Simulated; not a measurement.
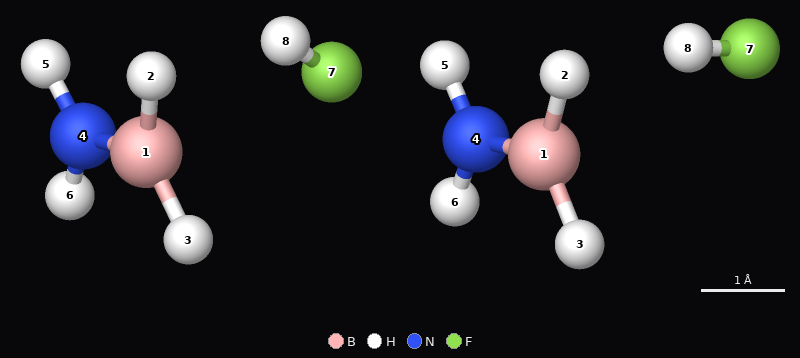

Two geometries of BNH$_{5}$F, drawn at one scale. One is the start of a relaxation, the other its converged end. A ball-and-stick model, seen from a free direction.

Level of theory: RKS PBE0/def2-SVP. (no spin polarisation; force threshold 0.03 eV/Å; at most 50 steps)

Question: Which one is relaxed?

Answer: The right one is the relaxed one. The run was meant to prepare an end point of a later path (reaction) calculation, from a guessed geometry; whether the relaxed structure still is that end point isn't judged here. Over 9 accepted moves (10 points after the start) the energy falls by 1.52 kcal/mol. The largest force component goes from 0.4 to 0.021 eV/Å. The line search rejected the trial step at point 2 of the run, counted from 0. The atom that moves furthest after the best rigid fit is F7 (0.38 Å). Largest moves by element: F 0.38 Å, H 0.21 Å, N 0.10 Å, B 0.06 Å. Near-neighbour distances that change, for instance: B1–H2 1.204 → 1.219 Å, F7–H8 0.923 → 0.929 Å.

Timing: the PBE0/def2-SVP relaxation behind this (8 atoms in its input) took 19 s (wall time) on one thread of Arm Neoverse V2, with a peak memory of 0.13 GiB. The host was shared, so the time is rough. The program was a development build.
